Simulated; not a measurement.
# Work function of Nb(210)

A slab of Nb(210) between vacuum on both sides (PBE, 18 × 8 k-points in the plane). The curve is the electrostatic potential energy of an electron, averaged over planes parallel to the surface; zero is the Fermi level.

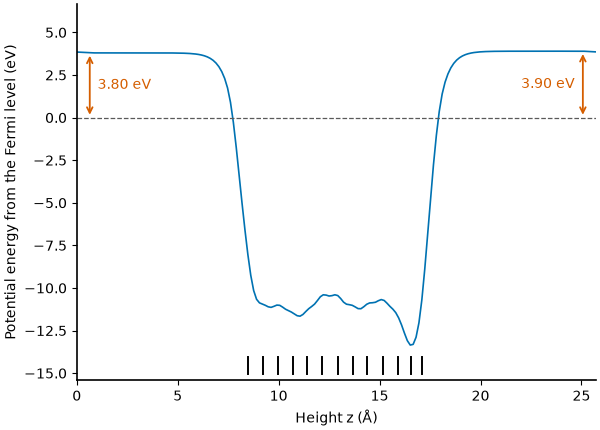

Away from the slab the potential is flat, and its height above the Fermi level is the work function: 3.90 eV on the upper face and 3.80 eV on the lower one. The difference of 0.10 eV is the step that the slab's dipole makes between its two sides. The ticks at the foot mark the 13 atomic layers, 8.6 Å from the first to the last. Near the lower face the layers keep the bulk's spacing, near the upper one they are relaxed. Near the atoms the curve depends on how their cores are smoothed; only its flat parts count here.

Unless a measurement is named, the values are calculated.

Measured cost: 98 s on 4 threads of Intel Xeon 6975P-C (Granite Rapids), shared host (SCF and DOS, PBE, Nb, 13 atoms, k-mesh 18×8×1, cutoff 420 eV).
